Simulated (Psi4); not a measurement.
O2: frequency calculation (part 1 of 2)

System: O2, multiplicity 3.
Method: SVWN-RPA/6-31G, UKS (Psi4 1.11).

The geometry was optimised with SVWN-RPA/6-31G.

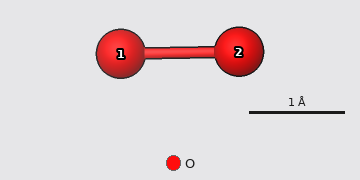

Fig. 1: The structure as given in the input (ball-and-stick view, seen on its broad side; atoms are numbered from 1 in the order of the input). Bond lengths as drawn: O–O 1.26 Å.

Input file (o2.inp):
```
memory 1600 MB

molecule system {
  0 3
  O
  O 1 r2

  r2 = 1.256088
}

set globals {
  basis                      6-31G
  reference                  uks
  t                          298.15
  rotational_symmetry_number 2
  scf_type                   pk
}

e, wfn = freq("svwn", return_wfn=True)
print_variables()
```

Run as:
```bash
psi4 o2.inp o2.out -n 1
```

The program's output:
```
Psi4 1.11 release

gradient() will perform analytic gradient computation.

   => Loading Basis Set <=

    Name: 6-31G
    Role: ORBITAL
    Keyword: BASIS

         ---------------------------------------------------------
                                   SCF
                              UKS Reference
                        1 Threads,   1525 MiB Core
         ---------------------------------------------------------

  ==> Geometry <==

    Molecular point group: d2h
    Full point group: D_inf_h

    Geometry (in Angstrom), charge = 0, multiplicity = 3:

       Center              X                  Y                   Z               Mass
    ------------   -----------------  -----------------  -----------------  -----------------
         O            0.000000000000     0.000000000000    -0.628044000000    15.994914619570
         O            0.000000000000     0.000000000000     0.628044000000    15.994914619570

  Running in d2h symmetry.

  Rotational constants: A = ************  B =      1.33599  C =      1.33599 [cm^-1]
  Rotational constants: A = ************  B =  40052.08559  C =  40052.08559 [MHz]
  Nuclear repulsion =   26.962554759602831

  Charge       = 0
  Multiplicity = 3
  Electrons    = 16
  Nalpha       = 9
  Nbeta        = 7

  ==> Algorithm <==

  SCF Algorithm Type is PK.
  DIIS enabled.
  MOM disabled.
  Fractional occupation disabled.
  Guess Type is SAD.
  Energy threshold   = 1.00e-08
  Density threshold  = 1.00e-08
  Integral threshold = 1.00e-12

  ==> Primary Basis <==

  Basis Set: 6-31G
    Blend: 6-31G
    Number of shells: 10
    Number of basis functions: 18
    Number of Cartesian functions: 18
    Spherical Harmonics?: false
    Max angular momentum: 1

  ==> DFT Potential <==

   => LibXC <=

    Version 7.1.2

   => Composite Functional: SVWN <=

    Slater exchange
    Vosko, Wilk & Nusair (VWN5_RPA)

    Deriv               =              1
    GGA                 =          FALSE
    Meta                =          FALSE

    Exchange Hybrid     =          FALSE
    MP2 Hybrid          =          FALSE

   => Exchange Functionals <=

    1.0000         XC_LDA_X

   => Correlation Functionals <=

    1.0000   XC_LDA_C_VWN_RPA

   => LibXC Density Thresholds  <==

    XC_LDA_C_VWN_RPA:  1.00E-15
    XC_LDA_X:  1.00E-15

   => Molecular Quadrature <=

    Radial Scheme          =       TREUTLER
    Pruning Scheme         =           NONE
    Nuclear Scheme         =       TREUTLER

    Blocking Scheme        =         OCTREE
    BS radius alpha        =              1
    Pruning alpha          =              1
    Radial Points          =             75
    Spherical Points       =            302
    Total Points           =          41830
    Total Blocks           =            368
    Max Points             =            256
    Max Functions          =             18
    Weights Tolerance      =       1.00E-15

  ==> Integral Setup <==

  Using in-core PK algorithm.
   Calculation information:
      Number of atoms:                   2
      Number of AO shells:              10
      Number of primitives:             28
      Number of atomic orbitals:        18
      Number of basis functions:        18

      Integral cutoff                 1.00e-12
      Number of threads:                 1

  Performing in-core PK
  Using 29412 doubles for integral storage.
  We computed 1539 shell quartets total.
  Whereas there are 1540 unique shell quartets.

  ==> DiskJK: Disk-Based J/K Matrices <==

    J tasked:                  Yes
    K tasked:                   No
    wK tasked:                  No
    Memory [MiB]:             1139
    Schwarz Cutoff:          1E-12

  Cached 100.0% of DFT collocation blocks in 0.005 [GiB].

  Minimum eigenvalue in the overlap matrix is 4.4051099192E-02.
  Reciprocal condition number of the overlap matrix is 1.6609116887E-02.
    Using symmetric orthogonalization.

  ==> Pre-Iterations <==

  SCF Guess: Superposition of Atomic Densities via on-the-fly atomic UHF (no occupation information).

   -------------------------
    Irrep   Nso     Nmo
   -------------------------
     Ag         5       5
     B1g        0       0
     B2g        2       2
     B3g        2       2
     Au         0       0
     B1u        5       5
     B2u        2       2
     B3u        2       2
   -------------------------
    Total      18      18
   -------------------------

  ==> Iterations <==

                        Total Energy        Delta E     RMS |[F,P]|

   @UKS iter SAD:  -149.22659480680539   -1.49227e+02   0.00000e+00
   @UKS iter   1:  -149.50545466662828   -2.78860e-01   2.25183e-02 DIIS/ADIIS
   @UKS iter   2:  -149.51467951622919   -9.22485e-03   1.62959e-02 DIIS/ADIIS
   @UKS iter   3:  -149.52137382357185   -6.69431e-03   3.03601e-03 DIIS/ADIIS
   @UKS iter   4:  -149.52163669872874   -2.62875e-04   2.21967e-04 DIIS/ADIIS
   @UKS iter   5:  -149.52163868839679   -1.98967e-06   2.65245e-06 DIIS
   @UKS iter   6:  -149.52163868866572   -2.68926e-10   7.46461e-08 DIIS
   @UKS iter   7:  -149.52163868866603   -3.12639e-13   1.70094e-09 DIIS
  Energy and wave function converged.

  ==> Post-Iterations <==

   Electrons on quadrature grid:
      Nalpha   =    8.9999995617 ; deviation = -4.383e-07
      Nbeta    =    6.9999998439 ; deviation = -1.561e-07
      Ntotal   =   15.9999994057 ; deviation = -5.943e-07

   @Spin Contamination Metric:   2.454570309E-03
   @S^2 Expected:                2.000000000E+00
   @S^2 Observed:                2.002454570E+00
   @S   Expected:                1.000000000E+00
   @S   Observed:                1.000000000E+00

    Orbital Energies [Eh]
    ---------------------

    Alpha Occupied:

       1B1u  -18.793185     1Ag   -18.792869     2Ag    -1.224386
       2B1u   -0.764820     3Ag    -0.506254     1B2u   -0.504860
       1B3u   -0.504860     1B2g   -0.279668     1B3g   -0.279668

    Alpha Virtual:

       3B1u    0.043282     2B2u    0.695441     2B3u    0.695441
       4B1u    0.708563     4Ag     0.794781     2B2g    0.818740
       2B3g    0.818740     5Ag     0.921759     5B1u    1.320942

    Beta Occupied:

       1B1u  -18.764703     1Ag   -18.764420     2Ag    -1.175800
       2B1u   -0.705383     3Ag    -0.466042     1B2u   -0.442925
       1B3u   -0.442925

    Beta Virtual:

       1B2g   -0.206977     1B3g   -0.206977     3B1u    0.087286
       4B1u    0.733696     2B2u    0.740389     2B3u    0.740389
       4Ag     0.824181     2B2g    0.860972     2B3g    0.860972
       5Ag     0.947221     5B1u    1.355527

    Final Occupation by Irrep:
             Ag   B1g   B2g   B3g    Au   B1u   B2u   B3u
    DOCC [     3,    0,    0,    0,    0,    2,    1,    1 ]
    SOCC [     0,    0,    1,    1,    0,    0,    0,    0 ]
    NA   [     3,    0,    1,    1,    0,    2,    1,    1 ]
    NB   [     3,    0,    0,    0,    0,    2,    1,    1 ]

  @UKS Final Energy:  -149.52163868866603

   => Energetics <=

    Nuclear Repulsion Energy =             26.9625547596028312
    One-Electron Energy =                -259.3975707470149246
    Two-Electron Energy =                  99.1457509713329017
    DFT Exchange-Correlation Energy =     -16.2323736725868315
    Empirical Dispersion Energy =           0.0000000000000000
    VV10 Nonlocal Energy =                  0.0000000000000000
    Total Energy =                       -149.5216386886660302

  UHF NO Occupations:
  HONO-2 :    1B3u 1.9995683
  HONO-1 :    1B3g 1.0000000
  HONO-0 :    1B2g 1.0000000
  LUNO+0 :    2B3u 0.0004317
  LUNO+1 :    2B2u 0.0004317
  LUNO+2 :    3B1u 0.0002181
  LUNO+3 :    4 Ag 0.0001140

Computation Completed

Properties will be evaluated at   0.000000,   0.000000,   0.000000 [a0]

Properties computed using the SCF density matrix

 Multipole Moments:

 ------------------------------------------------------------------------------------
     Multipole            Electronic (a.u.)      Nuclear  (a.u.)        Total (a.u.)
 ------------------------------------------------------------------------------------

 L = 1.  Multiply by 2.5417464519 to convert [e a0] to [Debye]
 Dipole X            :          0.0000000            0.0000000            0.0000000
 Dipole Y            :          0.0000000            0.0000000            0.0000000
 Dipole Z            :          0.0000000            0.0000000            0.0000000
 Magnitude           :                                                    0.0000000

 ------------------------------------------------------------------------------------

	total time  =          0 seconds =       0.00 minutes

         ------------------------------------------------------------
                                   SCF GRAD
         ------------------------------------------------------------

  ==> Geometry <==

    Molecular point group: d2h
    Full point group: D_inf_h

    Geometry (in Angstrom), charge = 0, multiplicity = 3:

       Center              X                  Y                   Z               Mass
    ------------   -----------------  -----------------  -----------------  -----------------
         O            0.000000000000     0.000000000000    -0.628044000000    15.994914619570
         O            0.000000000000     0.000000000000     0.628044000000    15.994914619570

  Nuclear repulsion =   26.962554759602831

  ==> Basis Set <==

  Basis Set: 6-31G
    Blend: 6-31G
    Number of shells: 10
    Number of basis functions: 18
    Number of Cartesian functions: 18
    Spherical Harmonics?: false
    Max angular momentum: 1

  ==> DirectJKGrad: Integral-Direct SCF Gradients <==

    Gradient:                    1
    J tasked:                  Yes
    K tasked:                   No
    wK tasked:                  No
    Integrals threads:           1
    Schwarz Cutoff:          1E-12

  ==> DFT Potential <==

   => LibXC <=

    Version 7.1.2

   => Composite Functional: SVWN <=

    Slater exchange
    Vosko, Wilk & Nusair (VWN5_RPA)

    Deriv               =              1
    GGA                 =          FALSE
    Meta                =          FALSE

    Exchange Hybrid     =          FALSE
    MP2 Hybrid          =          FALSE

   => Exchange Functionals <=

    1.0000         XC_LDA_X

   => Correlation Functionals <=

    1.0000   XC_LDA_C_VWN_RPA

   => LibXC Density Thresholds  <==

    XC_LDA_C_VWN_RPA:  1.00E-15
    XC_LDA_X:  1.00E-15

   => Molecular Quadrature <=

    Radial Scheme          =       TREUTLER
    Pruning Scheme         =           NONE
    Nuclear Scheme         =       TREUTLER

    Blocking Scheme        =         OCTREE
    BS radius alpha        =              1
    Pruning alpha          =              1
    Radial Points          =             75
    Spherical Points       =            302
    Total Points           =          41830
    Total Blocks           =            368
    Max Points             =            256
    Max Functions          =             18
    Weights Tolerance      =       1.00E-15

  -Total Gradient:
     Atom            X                  Y                   Z
    ------   -----------------  -----------------  -----------------
       1        0.000000000000     0.000000000000     0.000009133382
       2       -0.000000000000     0.000000000000    -0.000009133382

	total time  =          0 seconds =       0.00 minutes

  Based on options and gradient (rms=5.27E-06), recommend projecting translations and projecting rotations.
hessian() will perform analytic frequency computation.

   => Loading Basis Set <=

    Name: 6-31G
    Role: ORBITAL
    Keyword: BASIS

         ---------------------------------------------------------
                                   SCF
                              UKS Reference
                        1 Threads,   1525 MiB Core
         ---------------------------------------------------------

  ==> Geometry <==

    Molecular point group: d2h
    Full point group: D_inf_h

    Geometry (in Angstrom), charge = 0, multiplicity = 3:

       Center              X                  Y                   Z               Mass
    ------------   -----------------  -----------------  -----------------  -----------------
         O            0.000000000000     0.000000000000    -0.628044000000    15.994914619570
         O            0.000000000000     0.000000000000     0.628044000000    15.994914619570

  Running in d2h symmetry.

  Rotational constants: A = ************  B =      1.33599  C =      1.33599 [cm^-1]
  Rotational constants: A = ************  B =  40052.08559  C =  40052.08559 [MHz]
  Nuclear repulsion =   26.962554759602831

  Charge       = 0
  Multiplicity = 3
  Electrons    = 16
  Nalpha       = 9
  Nbeta        = 7

  ==> Algorithm <==

  SCF Algorithm Type is PK.
  DIIS enabled.
  MOM disabled.
  Fractional occupation disabled.
  Guess Type is SAD.
  Energy threshold   = 1.00e-08
  Density threshold  = 1.00e-08
  Integral threshold = 1.00e-12

  ==> Primary Basis <==

  Basis Set: 6-31G
    Blend: 6-31G
    Number of shells: 10
    Number of basis functions: 18
    Number of Cartesian functions: 18
    Spherical Harmonics?: false
    Max angular momentum: 1

  ==> DFT Potential <==

   => LibXC <=

    Version 7.1.2

   => Composite Functional: SVWN <=

    Slater exchange
    Vosko, Wilk & Nusair (VWN5_RPA)

    Deriv               =              1
    GGA                 =          FALSE
    Meta                =          FALSE

    Exchange Hybrid     =          FALSE
    MP2 Hybrid          =          FALSE

   => Exchange Functionals <=

    1.0000         XC_LDA_X

   => Correlation Functionals <=

    1.0000   XC_LDA_C_VWN_RPA

   => LibXC Density Thresholds  <==

    XC_LDA_C_VWN_RPA:  1.00E-15
    XC_LDA_X:  1.00E-15

   => Molecular Quadrature <=

    Radial Scheme          =       TREUTLER
    Pruning Scheme         =           NONE
    Nuclear Scheme         =       TREUTLER

    Blocking Scheme        =         OCTREE
    BS radius alpha        =              1
    Pruning alpha          =              1
    Radial Points          =             75
    Spherical Points       =            302
    Total Points           =          41830
    Total Blocks           =            368
    Max Points             =            256
    Max Functions          =             18
    Weights Tolerance      =       1.00E-15

  ==> Integral Setup <==

  Using in-core PK algorithm.
   Calculation information:
      Number of atoms:                   2
      Number of AO shells:              10
      Number of primitives:             28
      Number of atomic orbitals:        18
      Number of basis functions:        18

      Integral cutoff                 1.00e-12
      Number of threads:                 1

  Performing in-core PK
  Using 29412 doubles for integral storage.
  We computed 1539 shell quartets total.
  Whereas there are 1540 unique shell quartets.

  ==> DiskJK: Disk-Based J/K Matrices <==

    J tasked:                  Yes
    K tasked:                   No
    wK tasked:                  No
    Memory [MiB]:             1139
    Schwarz Cutoff:          1E-12

  Cached 100.0% of DFT collocation blocks in 0.005 [GiB].

  Minimum eigenvalue in the overlap matrix is 4.4051099192E-02.
  Reciprocal condition number of the overlap matrix is 1.6609116887E-02.
    Using symmetric orthogonalization.

  ==> Pre-Iterations <==

  SCF Guess: Superposition of Atomic Densities via on-the-fly atomic UHF (no occupation information).

   -------------------------
    Irrep   Nso     Nmo
   -------------------------
     Ag         5       5
     B1g        0       0
     B2g        2       2
     B3g        2       2
     Au         0       0
     B1u        5       5
     B2u        2       2
     B3u        2       2
   -------------------------
    Total      18      18
   -------------------------

  ==> Iterations <==

                        Total Energy        Delta E     RMS |[F,P]|

   @UKS iter SAD:  -149.22659480680539   -1.49227e+02   0.00000e+00
   @UKS iter   1:  -149.50545466662828   -2.78860e-01   2.25183e-02 DIIS/ADIIS
   @UKS iter   2:  -149.51467951622919   -9.22485e-03   1.62959e-02 DIIS/ADIIS
   @UKS iter   3:  -149.52137382357185   -6.69431e-03   3.03601e-03 DIIS/ADIIS
   @UKS iter   4:  -149.52163669872874   -2.62875e-04   2.21967e-04 DIIS/ADIIS
   @UKS iter   5:  -149.52163868839679   -1.98967e-06   2.65245e-06 DIIS
   @UKS iter   6:  -149.52163868866572   -2.68926e-10   7.46461e-08 DIIS
   @UKS iter   7:  -149.52163868866603   -3.12639e-13   1.70094e-09 DIIS
  Energy and wave function converged.

  ==> Post-Iterations <==

   Electrons on quadrature grid:
      Nalpha   =    8.9999995617 ; deviation = -4.383e-07
      Nbeta    =    6.9999998439 ; deviation = -1.561e-07
      Ntotal   =   15.9999994057 ; deviation = -5.943e-07

   @Spin Contamination Metric:   2.454570309E-03
   @S^2 Expected:                2.000000000E+00
   @S^2 Observed:                2.002454570E+00
   @S   Expected:                1.000000000E+00
   @S   Observed:                1.000000000E+00
```

Cost: the Psi4 run behind this (2 atoms in its input) took 2.8 s of wall time on one thread of Intel Xeon 6975P-C (Granite Rapids). The host was shared, so the time is rough.
